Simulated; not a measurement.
## Single-point calculation of Bi

System: Bi (Fm-3m, 1 atom in the cell).
Method: DFT, PBE, PAW with the program's default frozen-core files, scalar-relativistic, no spin polarisation.

Its volume is 0.91 times that of the source entry. It belongs to a series of runs on one base structure; here: volume scaled by 0.906, to set the pressure. Figures and captions count atoms from 1; the log counts them from 0 in places.

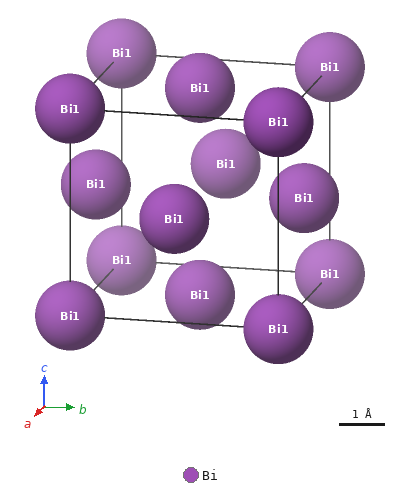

The structure as given in the input (spheres-only view of the cell 4 times as large as that of the calculation, set on its symmetry axes, seen slightly off an axis; atoms are numbered from 1 in the order of the input). An atom can appear more than once, as a periodic image.

Input file:
```yaml
crystal:
  lattice:
    - [0.0, 2.4346762127, 2.4346762127]
    - [2.4346762127, 0.0, 2.4346762127]
    - [2.4346762127, 2.4346762127, 0.0]
  atoms:
    - { symbol: Bi, position: [0.0, 0.0, 0.0] }
kpoints:
  mp_grid: { grid: [14, 14, 14] }
scf:
  occupations: { method: fermi_dirac, width: 0.08 }
hamiltonian:
  xc: pbe
  pseudopotentials: { kind: paw }
output:
  forces: true
  stress: true
  eigenvalues: true
```

Launch command:
```bash
dft run input.yaml --threads 1 --pin off --max-ram 3584MiB --backend cpu --events-out ev --progress --plain --runs-dir out
```

Output:
```
Engine: dft, aarch64-unknown-linux-gnu
Pseudopotentials: kind: paw
Pseudopotential: Bi, paw, valence charge 15, recommended cutoff 420 eV (normal), Bi.paw
Functional definition: PBE
  parameter kappa = 0.804
  parameter beta = 0.06672455060314922
  exchange = pbe_x(kappa = kappa, mu = beta*pi^2/3)
  correlation = pbe_c(beta = beta)
Crystal: 1 atoms, lattice volume = 28.864 Å³
Basis set: ecut = 420 eV, 537 PW (Γ), exchange–correlation on 48×48×48 points (8 copies of the dense FFT grid, shifted against one another)
Bands: 12, of which v1, the nominal top of the filled ones, is band 8 counted from 1 (7 counted from 0)
Symmetry: 48 space group operations
Space group: Fm-3m (ITA 225), of the structure as read, at distance tolerance 3.1e-5 Å
k-points: 104 of 2744
Non-local potential: Bi, projectors of the file, l = 0: 2, l = 1: 2, l = 2: 2, l = 3: 2
PAW form: soft (Blöchl's): semilocal exchange-correlation on the pseudo side does not see the compensation charge
PAW one-centre angular grid: Bi, 590 points (default); XC on 64 Gauss nodes
Initial density: superposition of atomic densities (neutral atoms: chi_scale 0, normalization atom), corrected by the library's trained network
Initial wavefunctions: pseudopotential atomic-orbital guess
Functional: x = pbe(κ = 0.804, μ = 0.2195149727645171), c = pbe(β = 0.06672455060314922)
SCF iter   1: F=—  HF=-12396.316307 eV  |F-HF|=—  |Δ(HF+E_count)|=         —  Δρ=9.47e-4  dr2=1.81e-4  ethr=1.77e-3  ⟨swp⟩=5.1  Hψ=7157  notcnv=0
preconditioner: auto → none  [metal: Δε(μ)=0.112 eV  Ē_g=24.592 eV  σ=0.080 eV  W_gap=0.34  n_scr=8 (ndim 8)  ℏωp=26.8 eV  f_vac=0.000  D(μ)=0.90/eV (n_scr^D=8)  sad-step TF]
SCF iter   2: F=—  HF=-12396.315767 eV  |F-HF|=—  |Δ(HF+E_count)|=   5.40e-4  Δρ=4.35e-4  dr2=3.66e-5  ethr=1.21e-6  ⟨swp⟩=2.6  Hψ=2993  notcnv=0
SCF iter   3: F=—  HF=-12396.315794 eV  |F-HF|=—  |Δ(HF+E_count)|=   2.78e-5  Δρ=1.86e-4  dr2=6.88e-6  ethr=2.44e-7  ⟨swp⟩=1.4  Hψ=1338  notcnv=0
SCF iter   4: F=—  HF=-12396.315799 eV  |F-HF|=—  |Δ(HF+E_count)|=   4.82e-6  Δρ=2.21e-5  dr2=1.10e-7  ethr=4.59e-8  ⟨swp⟩=2.2  Hψ=1491  notcnv=0
iter 5 did not close the SCF: its close was put off for the readings that it lacked (scf_convergence_deferred on its scf_iter line)
SCF iter   5: F=-12396.315799 eV  HF=-12396.315799 eV  |F-HF|=3.09e-10  |Δ(HF+E_count)|=   5.57e-8  Δρ=2.23e-6  dr2=6.48e-10  ethr=7.35e-10  ⟨swp⟩=2.0  Hψ=1974  notcnv=0
SCF iter   6: F=-12396.315799 eV  HF=-12396.315799 eV  |F-HF|=9.09e-12  |Δ(HF+E_count)|=  2.36e-11  Δρ=2.31e-7  dr2=1.34e-11  ethr=4.32e-12  ⟨swp⟩=3.2  Hψ=4684  notcnv=0
SCF 1 converged in 6 iterations: F = -12396.315799 eV  dr2 = 1.34e-11
  greatest PAW one-centre occupation: 0.988 electrons in one spin orbital (limit 2), on the Bi atom at site 0 (counted from 0), in its partial waves of l = 2
SCF converged after 6 iterations
Free energy (F): -12396.315799 eV
Harris-Foulkes:  -12396.315799 eV  (|F-HF|=9.09e-12)
Internal energy: -12396.297165 eV  (E = F + TS)
E sigma→0 (E₀):  -12396.306482 eV
Entropy (-TS):   -0.018635 eV (-18.635 meV/atom)
Fermi energy:    13.157648 eV
--- Per-component energies (eV) ---
  E_band       = -64.348534
  E_kinetic    = 303.307823
  E_local      = -1341.994397  (includes V_loc(G=0)·N_el)
  E_nonlocal   = 560.078415
  E_hartree    = 422.671275
  E_xc         = -152.127212
  E_vxc        = -145.348567  (∫ρ·V_xc dr)
  E_paw        = -10662.918167  (= ΣΔE_a)
  E_vpaw       = -285.733786  (= ΣTr[D̂ρ^β])
  E_aug_tail   = -0.000434  (compensation charges beyond the density's cutoff)
  E_ewald      = -1525.314467
  E_smearing   = -0.018635  (= −TS)
  E_closure    = 0.000000  (closes the sum)
  Σ components = -12396.315799   (vs F -12396.315799, Δ=0.00e0)
--- Forces (eV/Å), atoms counted from 1 ---
  atom   1  Bi    -0.00000000     0.00000000    -0.00000000
  max |Σ_I F_I| component: 2.55e-31 eV/Å
--- Stress (GPa, compression-positive) ---
        6.314848      -0.000000      -0.000000
        0.000000       6.314848       0.000000
       -0.000000      -0.000000       6.314848
  P = ⅓ Tr σ = 6.3148 GPa (63.148 kbar)
--- Band table (eV; the first three rows and the last of 104) ---
  k-point 0: bands = ["-10.0616", "-10.0616", "-10.0616", "-9.9695", "-9.9695", "-1.0403", "18.5768", "18.5768", "18.5768", "22.0992", "22.8780", "24.3101"]
  k-point 1: bands = ["-10.0610", "-10.0565", "-10.0565", "-9.9696", "-9.9696", "-0.9437", "17.4324", "18.4573", "18.4573", "21.7459", "23.4892", "24.5194"]
  k-point 2: bands = ["-10.0595", "-10.0450", "-10.0450", "-9.9671", "-9.9671", "-0.6555", "15.2977", "18.1518", "18.1518", "21.3008", "24.5587", "24.9713"]
  k-point 103: bands = ["-10.0456", "-10.0423", "-9.9768", "-9.9288", "-9.8520", "3.6109", "9.5998", "10.5962", "11.8550", "21.9899", "22.9896", "25.2982"]
```

Summary:

- outcome: converged
- space group (tolerance 0.01 Å): Fm-3m (225)
- electrons treated: 15
- free energy: −12396.3158 eV
- Fermi energy: 13.158 eV
- pressure: 6.31 GPa
- largest force (length of the vector): under 0.001 eV/Å
- hardware: 1 thread of Arm Neoverse V1, 24 GiB of memory available, shared host
- wall time: 1.8 s
- peak memory: 0.3 GiB

Notes:

Spin–orbit coupling is left out, which matters for Bi. The cell is under a pressure of 6.3 GPa at this level, so it is not at its equilibrium volume.
